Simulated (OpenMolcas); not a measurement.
# One shape, several levels: C2H6S (dimethyl sulfide)

We compute a comparison of 6 runs (HF/3-21G, HF/def2-SVP, B3LYP/STO-3G, TPSSh/6-31G**, TPSS/6-311+G**, MP2/6-31G*) of C2H6S (dimethyl sulfide). 

The results are computed with OpenMolcas 26.06.

7 further runs of the same task are left out: 1 that didn't finish, 6 set aside as unsound or not needed.

**1. The system as given**

The species is C2H6S (9 atoms), meant as a singlet with charge 0. As SMILES, `CSC`. Geometry: relaxed at PBE0-D4/def2-TZVP.

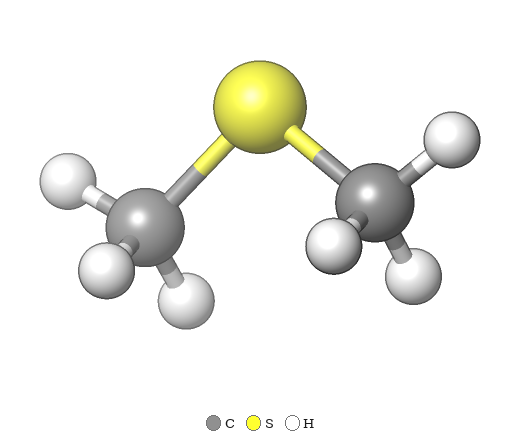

Viewed from a chosen angle; carbon grey, sulfur yellow, hydrogen white.

**2. Energy and forces at HF/3-21G (run 1)**

Input file test.input:

```
* C2H6S Hartree-Fock

&GATEWAY
 BasLib
 $CurrDir
 Coord
 9
 angstrom
 C       -0.474900       1.046900      -0.732500
 S        0.826500      -0.185400      -0.836000
 C        0.522600      -1.063400       0.700100
 H       -1.461300       0.579200      -0.706700
 H       -0.404700       1.666000      -1.627400
 H       -0.347400       1.684100       0.145100
 H       -0.474300      -1.508800       0.710500
 H        1.262800      -1.861300       0.767400
 H        0.639300      -0.403800       1.562500
 Basis
 3-21G
 Group
 NoSym

&SEWARD

&SCF
 Thresholds
 1e-10 1e-07 1e-07 1e-05
 PrOrbitals
 1 1

&ALASKA
```

The basis set 3-21G is read from a file made from the Basis Set Exchange's data (not shown).

Run with:

```console
$ export MOLCAS_MEM=1860
$ pymolcas test.input > test.log
```

The program printed:

```text
--- Start Module: gateway ---
[...]
--- Stop Module: gateway /rc=_RC_ALL_IS_WELL_ ---
[...]
      Basis functions           43
[...]
--- Start Module: scf ---
[...]
       Convergence after  11 Iterations
[...]
::    Total SCF energy                               -474.3424993582
[...]
      Total spin, S                                     0.0000000000
[...]
      Total electronic charge=   34.000000
      Total            charge=   -0.000000
[...]
      Dipole Moment (debye):
      Origin of the operator (angstrom)=    0.4225   -0.0962   -0.4234
                   X= -1.3183E+00               Y=  2.9087E-01               Z=  1.3464E+00           Total=  1.9067E+00
      Quadrupole Moment (debye*angstrom):
[...]
 *              Molecular gradients               *
 **************************************************
  Irreducible representation: a
 ------------------------------------------------------------------------------------------
                              X                       Y                       Z
 ------------------------------------------------------------------------------------------
  C1                2.92700100843133E-02   -2.99501185952664E-02    5.48850113119281E-04
  S2               -2.85871866194132E-02    6.30011545490672E-03    2.91960435085787E-02
  C3                4.45841948814851E-03    2.24938026426300E-02   -3.50497528426130E-02
  H4               -7.05975524221847E-03   -3.19759132972974E-03   -1.18999088725869E-04
  H5                1.42310162091126E-03    3.38080271336816E-03   -6.25072244386349E-03
  H6                9.76316528193577E-04    4.78812992142541E-03    6.04435839414696E-03
  H7               -6.90640605077020E-03   -3.45363010999589E-03    5.55407256516288E-05
  H8                5.32429958932656E-03   -4.87591737035276E-03   -6.41408909542784E-04
[...]
```

Wall time 1.9 s (1 thread of Intel Xeon 6975P-C (Granite Rapids), shared host); peak memory 0.37 GiB.

**3. Energy and forces at HF/def2-SVP (run 2)**

Input file mol.inp:

```
>>> EXPORT MOLCAS_PRINT=2

&GATEWAY
 BASLIB=$CurrDir
 COORD
 9
 angstrom
 C       -0.474900       1.046900      -0.732500
 S        0.826500      -0.185400      -0.836000
 C        0.522600      -1.063400       0.700100
 H       -1.461300       0.579200      -0.706700
 H       -0.404700       1.666000      -1.627400
 H       -0.347400       1.684100       0.145100
 H       -0.474300      -1.508800       0.710500
 H        1.262800      -1.861300       0.767400
 H        0.639300      -0.403800       1.562500
 BASIS=def2-SVP
 GROUP=NoSym

&SEWARD

&SCF
 THRESHOLDS=1e-10 1e-07 1e-07 1e-05
 PRORBITALS=1 2

&ALASKA
```

The basis set def2-SVP is read from a file made from the Basis Set Exchange's data (not shown).

Run with:

```console
$ export MOLCAS_MEM=1860
$ pymolcas mol.inp > mol.log
```

The program printed:

```text
--- Start Module: gateway ---
[...]
--- Stop Module: gateway /rc=_RC_ALL_IS_WELL_ ---
[...]
      Basis functions           76
[...]
--- Start Module: scf ---
[...]
       Convergence after  11 Iterations
[...]
::    Total SCF energy                               -476.5685538498
[...]
      Total spin, S                                     0.0000000000
[...]
      Total electronic charge=   34.000000
      Total            charge=   -0.000000
[...]
      Dipole Moment (debye):
      Origin of the operator (angstrom)=    0.4225   -0.0962   -0.4234
                   X= -1.1454E+00               Y=  2.5273E-01               Z=  1.1699E+00           Total=  1.6566E+00
      Quadrupole Moment (debye*angstrom):
[...]
 *              Molecular gradients               *
 **************************************************
  Irreducible representation: a
 ------------------------------------------------------------------------------------------
                              X                       Y                       Z
 ------------------------------------------------------------------------------------------
  C1                3.80917435976968E-03   -4.78450806298714E-03    1.20032017756685E-03
  S2               -3.71102745107699E-03    8.10169046828069E-04    3.78851604732766E-03
  C3               -3.72411841496167E-04    4.01057707884966E-03   -4.76590570979241E-03
  H4               -9.87188545326312E-04   -1.01414633819541E-03   -4.84574419781642E-05
  H5                6.42465922837496E-04    1.64260225762547E-04   -1.05685718029136E-03
  H6                5.92758575319818E-04    5.67331769375734E-04    1.17809575638361E-03
  H7               -1.24577528336856E-03   -3.95426858858627E-04   -4.65723912086435E-04
  H8                9.66278061986792E-04   -5.25359061989583E-04   -5.86493981200142E-04
[...]
```

It took 4.2 s on 1 thread of Intel Xeon 6975P-C (Granite Rapids), shared host; peak memory 0.43 GiB.

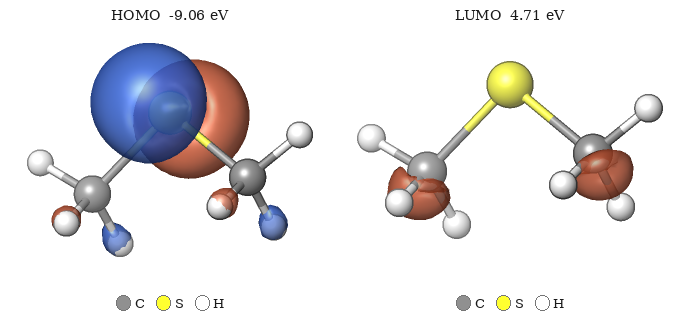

Frontier orbitals of this run, surfaces at ±0.2 Å^-3/2.

Runs 3 to 5 aren't shown in full; the table further down has their settings and results.

**4. A single-point energy at MP2/6-31G(d) (spherical functions) (run 6)**

Input file coord.xyz:

```xyz
9

C     -0.474900     1.046900    -0.732500
S      0.826500    -0.185400    -0.836000
C      0.522600    -1.063400     0.700100
H     -1.461300     0.579200    -0.706700
H     -0.404700     1.666000    -1.627400
H     -0.347400     1.684100     0.145100
H     -0.474300    -1.508800     0.710500
H      1.262800    -1.861300     0.767400
H      0.639300    -0.403800     1.562500
```

Input file job.input:

```
>>> EXPORT MOLCAS_PRINT=2
&GATEWAY
BASLIB
$CurrDir
COORD
coord.xyz
BASIS
6-31Gs
GROUP
NoSym
&SEWARD
&SCF
THRESHOLDS
1e-10 1e-07 1e-07 1e-05
PRORBITALS
0
&MBPT2
FROZEN
7
```

The basis set 6-31G* is read from a file made from the Basis Set Exchange's data (not shown).

Run with:

```console
$ export MOLCAS_MEM=1860
$ pymolcas job.input > job.log
```

The program printed:

```text
--- Start Module: gateway ---
[...]
--- Stop Module: gateway /rc=_RC_ALL_IS_WELL_ ---
[...]
      Basis functions           58
[...]
--- Start Module: scf ---
[...]
       Convergence after  12 Iterations
[...]
::    Total SCF energy                               -476.7327569498
[...]
      Total spin, S                                     0.0000000000
[...]
      Total electronic charge=   34.000000
      Total            charge=   -0.000000
[...]
      Dipole Moment (debye):
      Origin of the operator (angstrom)=    0.4225   -0.0962   -0.4234
                   X= -1.2107E+00               Y=  2.6714E-01               Z=  1.2366E+00           Total=  1.7511E+00
      Quadrupole Moment (debye*angstrom):
[...]
--- Stop Module: scf /rc=_RC_ALL_IS_WELL_ ---
--- Start Module: mbpt2 ---
[...]
WARNING!
Default frozen orbitals as non valence orbitals is overwritten by user input.
Default values:   7
[...]
       Reference weight ( Cref**2 )         =        0.87597
::    Total MBPT2 energy                             -477.1154708560
[...]
      Total MBPT2 calculations                           0.06      0.07
--- Stop Module: mbpt2 /rc=_RC_ALL_IS_WELL_ ---
[...]
```

Wall time 2.4 s (1 thread of Intel Xeon 6975P-C (Granite Rapids), shared host); peak memory 0.39 GiB.

**5. All runs side by side**

| run | level | integration grid | task | energy (Eh) | dipole moment (D) of the reference | HOMO energy (eV) | LUMO energy (eV) | wall time |
| --- | --- | --- | --- | --- | --- | --- | --- | --- |
| 1 | HF/3-21G | – | gradient | -474.342499 | 1.91 | -9.21 | 5.92 | 1.9 s |
| 2 | HF/def2-SVP | – | gradient | -476.568554 | 1.66 | -9.05 | 4.71 | 4.2 s |
| 3 | B3LYP/STO-3G | UltraFine | gradient | -472.663610 | 0.81 | -2.88 | 6.89 | 9.9 s |
| 4 | TPSSh/6-31G** (spherical functions) | UltraFine | gradient | -478.025191 | 1.74 | -5.51 | 1.13 | 26 s |
| 5 | TPSS/6-311+G** | UltraFine | gradient | -478.083025 | 1.69 | -5.18 | -0.08 | 56 s |
| 6 | MP2/6-31G* (spherical functions) | – | energy | -477.115471 | 1.75 | -9.08 | 5.36 | 2.4 s |

**6. What came out**

```
                                          quantity          value
                               run 6: total energy  -477.11547 Eh
         run 6: dipole moment (mean-field density)         1.75 D
        run 6: HOMO energy (Hartree–Fock orbitals)       -9.08 eV
        run 6: LUMO energy (Hartree–Fock orbitals)        5.36 eV
      run 6: HOMO–LUMO gap (Hartree–Fock orbitals)       14.43 eV
run 6: correlation energy (7 core orbitals frozen)     -382.7 mEh
```

**Reading.** Over runs 1, 2, 3, 4, 5 the dipole moment (its size) runs from 0.81 D (B3LYP/STO-3G) to 1.91 D (HF/3-21G). The two ends differ in method and basis. Over runs 1, 2, 3, 4, 5 the HOMO–LUMO gap runs from 5.10 eV (TPSS/6-311+G**) to 15.13 eV (HF/3-21G). Totals of different functionals can't be ranked against each other. In run 3 the basis is minimal, so the values are rough. All runs together took 1.7 min, the longest 56 s.
